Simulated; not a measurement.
# 74SiO₂–15ZnO–11Na₂O (mol %) glass: a cell of the computed structure

A 74SiO₂–15ZnO–11Na₂O (mol %) glass at 2.71 g/cm³. 77 atoms were held at 4000 K as a melt, then quenched to 300 K at 50 K/ps, with the pair potential of Pedone and co-workers (2006). After that the atoms were relaxed with PBE in the fixed cell. The frame is the periodic cell; solids at its faces reach over the edge.

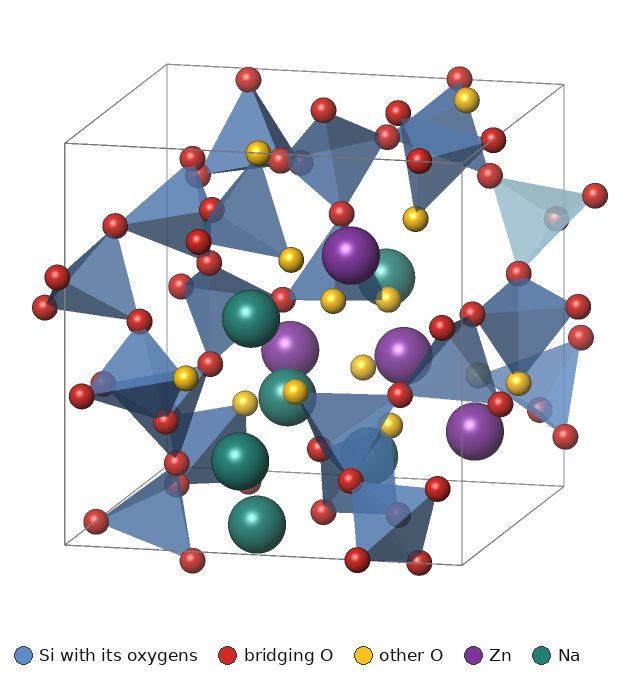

Each solid has a Si atom inside and that atom's oxygens at its corners. 34 of the 47 oxygens (red) bridge: they belong to two or more such atoms. The other 13 (yellow) don't. Neighbouring polyhedra share one corner each, never an edge.

Cost of the run (relaxation of atoms, PBE, Na6Zn4Si20O47, 77 atoms, k-mesh 1×1×1, cutoff 420 eV): 69 s of wall time on 4 threads of Arm Neoverse V2, shared host.
